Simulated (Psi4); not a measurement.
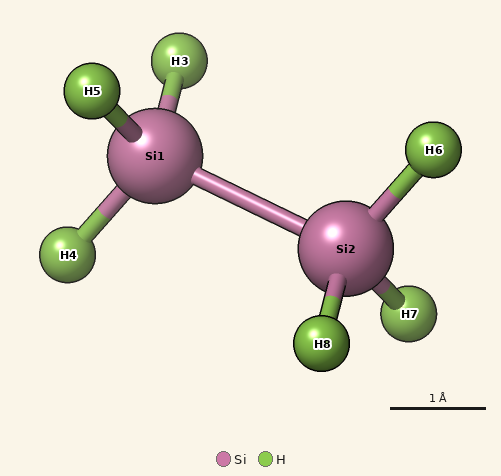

*The structure (ball-and-stick view, seen at a tilt; atoms are numbered from 1 in the order of the input).*

# Run report: Si₂H₆, stability calculation

- system: Si₂H₆, SMILES [SiH3][SiH3]
- method: HF/6-311+G**, RHF (Psi4 1.11)

The geometry comes from this level: PBE0-D4/def2-TZVP.

Output:
```
Psi4 1.11 release

   => Loading Basis Set <=

    Name: 6-311+G**
    Role: ORBITAL
    Keyword: BASIS

         ---------------------------------------------------------
                                   SCF
                              RHF Reference
                        1 Threads,   1525 MiB Core
         ---------------------------------------------------------

  ==> Geometry <==

    Molecular point group: c1
    Full point group: C1

    Geometry (in Angstrom), charge = 0, multiplicity = 1:

       Center              X                  Y                   Z               Mass
    ------------   -----------------  -----------------  -----------------  -----------------
         SI          -0.000002262532    -0.000001680303    -1.169236799848    27.976926534650
         SI          -0.000002262532    -0.000001680303     1.169237200152    27.976926534650
         H           -0.000002262532     1.395464825898    -1.684748148157     1.007825032230
         H            1.208480131611    -0.697676478537    -1.684778131425     1.007825032230
         H           -1.208494157262    -0.697700924778    -1.684725660491     1.007825032230
         H           -1.206608338482     0.700864888233     1.684728722448     1.007825032230
         H            1.210331175087     0.694558501042     1.684788892989     1.007825032230
         H           -0.003580933975    -1.395417522439     1.684723212307     1.007825032230

  Running in c1 symmetry.

  Rotational constants: A =      1.43167  B =      0.16934  C =      0.16934 [cm^-1]
  Rotational constants: A =  42920.39920  B =   5076.82482  C =   5076.82316 [MHz]
  Nuclear repulsion =   90.773086010149129

  Charge       = 0
  Multiplicity = 1
  Electrons    = 34
  Nalpha       = 17
  Nbeta        = 17

  ==> Algorithm <==

  SCF Algorithm Type is PK.
  DIIS enabled.
  MOM disabled.
  Fractional occupation disabled.
  Guess Type is SAD.
  Energy threshold   = 1.00e-06
  Density threshold  = 1.00e-06
  Integral threshold = 1.00e-12

  ==> Primary Basis <==

  Basis Set: 6-311+G**
    Blend: 6-311+G**
    Number of shells: 52
    Number of basis functions: 96
    Number of Cartesian functions: 98
    Spherical Harmonics?: true
    Max angular momentum: 2

  ==> Integral Setup <==

  Using in-core PK algorithm.
   Calculation information:
      Number of atoms:                   8
      Number of AO shells:              52
      Number of primitives:             86
      Number of atomic orbitals:        98
      Number of basis functions:        96

      Integral cutoff                 1.00e-12
      Number of threads:                 1

  Performing in-core PK
  Using 21682992 doubles for integral storage.
  We computed 831095 shell quartets total.
  Whereas there are 950131 unique shell quartets.

  ==> DiskJK: Disk-Based J/K Matrices <==

    J tasked:                  Yes
    K tasked:                  Yes
    wK tasked:                  No
    Memory [MiB]:             1144
    Schwarz Cutoff:          1E-12

  Minimum eigenvalue in the overlap matrix is 1.0071133507E-03.
  Reciprocal condition number of the overlap matrix is 1.4986528278E-04.
    Using symmetric orthogonalization.

  ==> Pre-Iterations <==

  SCF Guess: Superposition of Atomic Densities via on-the-fly atomic UHF (no occupation information).

   -------------------------
    Irrep   Nso     Nmo
   -------------------------
     A         96      96
   -------------------------
    Total      96      96
   -------------------------

  ==> Iterations <==

                        Total Energy        Delta E     RMS |[F,P]|

   @RHF iter SAD:  -580.69275641427953   -5.80693e+02   0.00000e+00
   @RHF iter   1:  -581.30546561123538   -6.12709e-01   2.77253e-03 DIIS/ADIIS
   @RHF iter   2:  -581.34996103801598   -4.44954e-02   8.75005e-04 DIIS/ADIIS
   @RHF iter   3:  -581.35470527945415   -4.74424e-03   2.51907e-04 DIIS/ADIIS
   @RHF iter   4:  -581.35586603678678   -1.16076e-03   2.83627e-05 DIIS
   @RHF iter   5:  -581.35588034979003   -1.43130e-05   4.89274e-06 DIIS
   @RHF iter   6:  -581.35588075905355   -4.09264e-07   1.02373e-06 DIIS
   @RHF iter   7:  -581.35588077482896   -1.57754e-08   1.48936e-07 DIIS
  Energy and wave function converged.

    SO Integrals not on disk. Computing...done.
	Presorting SO-basis two-electron integrals.
	Sorting File: SO Ints (nn|nn) nbuckets = 1
	Constructing frozen core operators
	Starting first half-transformation.
	Sorting half-transformed integrals.
	First half integral transformation complete.
	Starting second half-transformation.
	Two-electron integral transformation complete.
	Starting first half-transformation.
	Sorting half-transformed integrals.
	First half integral transformation complete.
	Starting second half-transformation.
	Two-electron integral transformation complete.
    Lowest singlet (RHF->RHF) stability eigenvalues:
       A 0.304047         A 0.304050         A 0.311624         A 0.322611
       A 0.348339

    Lowest triplet (RHF->UHF) stability eigenvalues:
       A 0.209991         A 0.209997         A 0.217996         A 0.234616
       A 0.236409

  ==> Post-Iterations <==

    Orbital Energies [Eh]
    ---------------------

    Doubly Occupied:

       1A    -68.776425     2A    -68.776422     3A     -6.124305
       4A     -6.124175     5A     -4.231321     6A     -4.230938
       7A     -4.230938     8A     -4.230853     9A     -4.230852
      10A     -4.230597    11A     -0.759120    12A     -0.678999
      13A     -0.499985    14A     -0.499975    15A     -0.472424
      16A     -0.472414    17A     -0.406387

    Virtual:

      18A      0.060919    19A      0.070549    20A      0.078208
      21A      0.078209    22A      0.090789    23A      0.100977
      24A      0.100977    25A      0.134095    26A      0.134099
      27A      0.142453    28A      0.164347    29A      0.164352
      30A      0.180230    31A      0.236563    32A      0.264468
      33A      0.343818    34A      0.368414    35A      0.368416
      36A      0.390074    37A      0.390075    38A      0.426787
      39A      0.490175    40A      0.490179    41A      0.524726
      42A      0.547305    43A      0.547318    44A      0.619665
      45A      0.665576    46A      0.701992    47A      0.701996
      48A      0.727581    49A      0.851886    50A      0.873531
      51A      0.873537    52A      1.084443    53A      1.084458
      54A      1.096711    55A      1.096725    56A      1.204845
      57A      1.422154    58A      1.422161    59A      1.437453
      60A      1.437457    61A      1.530827    62A      1.530931
      63A      1.531411    64A      1.605142    65A      1.630247
      66A      1.630251    67A      1.748816    68A      1.748824
      69A      1.818063    70A      1.865182    71A      1.865187
      72A      1.883182    73A      1.883183    74A      1.949968
      75A      2.145475    76A      2.205768    77A      2.400114
      78A      2.400149    79A      2.411412    80A      2.411447
      81A      2.885809    82A      2.885820    83A      2.943185
      84A      2.943204    85A      2.982571    86A      3.069142
      87A      6.058484    88A      6.123961    89A     12.233321
      90A     12.312527    91A     12.316525    92A     12.316528
      93A     12.316557    94A     12.316582    95A    143.842174
      96A    143.923586

    Final Occupation by Irrep:
              A
    DOCC [    17 ]
    NA   [    17 ]
    NB   [    17 ]

  @RHF Final Energy:  -581.35588077482896

   => Energetics <=

    Nuclear Repulsion Energy =             90.7730860101491288
    One-Electron Energy =                -986.3056737937596381
    Two-Electron Energy =                 314.1767070087815910
    Total Energy =                       -581.3558807748289610

Computation Completed

Properties will be evaluated at   0.000000,   0.000000,   0.000000 [a0]

Properties computed using the SCF density matrix

 Multipole Moments:

 ------------------------------------------------------------------------------------
     Multipole            Electronic (a.u.)      Nuclear  (a.u.)        Total (a.u.)
 ------------------------------------------------------------------------------------

 L = 1.  Multiply by 2.5417464519 to convert [e a0] to [Debye]
 Dipole X            :         -0.0002005            0.0001177           -0.0000828
 Dipole Y            :         -0.0001447            0.0000874           -0.0000573
 Dipole Z            :          0.0000225           -0.0000104            0.0000121
 Magnitude           :                                                    0.0001015

 ------------------------------------------------------------------------------------

	total time  =          5 seconds =       0.08 minutes

    Psi4 run time: 0:00:04.78
```

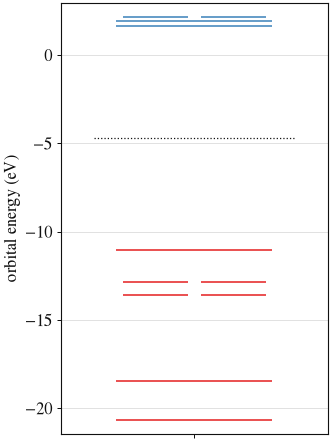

*Orbital energies near the frontier; the dotted line parts filled from empty levels, and levels within 0.02 eV of each other stand side by side.*

Highest filled −11.06 eV, lowest empty 1.66 eV, 12.72 eV apart.

This output came from the following input.

The input (input.inp):
```
memory 1600 MB

molecule geom {
  0 1
  Si
  Si 1 2.338474
  H 1 1.487642 2 110.27517
  H 1 1.487603 3 108.6533 2 -120.97328
  H 1 1.487604 4 108.65663 3 118.054
  H 2 1.487563 1 110.27548 4 179.84798
  H 2 1.487654 6 108.65434 1 120.97376
  H 2 1.48759 6 108.6583 7 118.05217
  no_reorient
  no_com
}

set basis 6-311+G**
set reference rhf
set stability_analysis check
set scf_type pk
set level_shift 0.1
set maxiter 100

energy('scf')
```

Command:
```bash
psi4 input.inp input.out -n 1
```

Results in brief:

- outcome: converged
- total energy: −581.355881 hartree
- basis functions: 96
- HOMO: −11.06 eV
- LUMO: 1.66 eV
- dipole moment: 0.00 D
- hardware: 1 thread of INTEL XEON PLATINUM @ 2.30GHz (Emerald Rapids), 24 GiB of memory available, shared host
- wall time: 5.7 s
- peak memory: 0.72 GiB

Notes:

Settings chosen away from the usual ones: level_shift set to 0.1.
